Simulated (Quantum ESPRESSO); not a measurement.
# Band gap under strain: 1T-SnO₂ monolayer

Runs of 1T-SnO₂ monolayer, by vdW-DF-cx in Quantum ESPRESSO; each point is a run of its own. Spin–orbit coupling is left out.

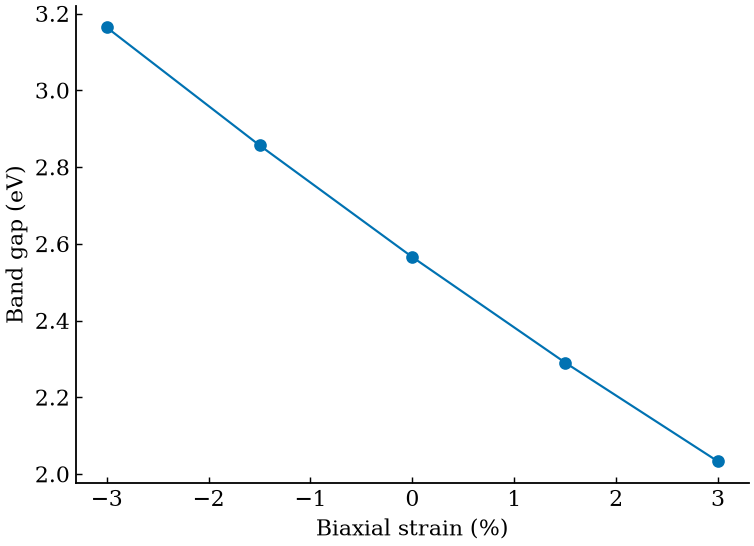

The gap is 2.57 eV in the starting cell, from which the strain counts, 3.16 eV at −3 % and 2.03 eV at +3 %. Among these cells the one at −1.5 % has the lowest energy, so the starting cell isn't quite the equilibrium of this functional. The gaps are taken between the mesh's k-points, so a finer mesh can make them a little smaller.

| Biaxial strain (%) | Band gap (eV) |
| --- | --- |
| −3 | 3.16 |
| −1.5 | 2.86 |
| 0 | 2.57 |
| 1.5 | 2.29 |
| 3 | 2.03 |

Values given without a source come from calculations.

The run (Quantum ESPRESSO, whole script of 5 runs, vdW-DF-cx, SnO2, k-mesh 12×12×1, cutoff 40 Ry) took 5.3 min on 2 MPI ranks of Intel Xeon Platinum 8488C (Sapphire Rapids), shared host.

[This study's Quantum ESPRESSO runs used version 7.5.]
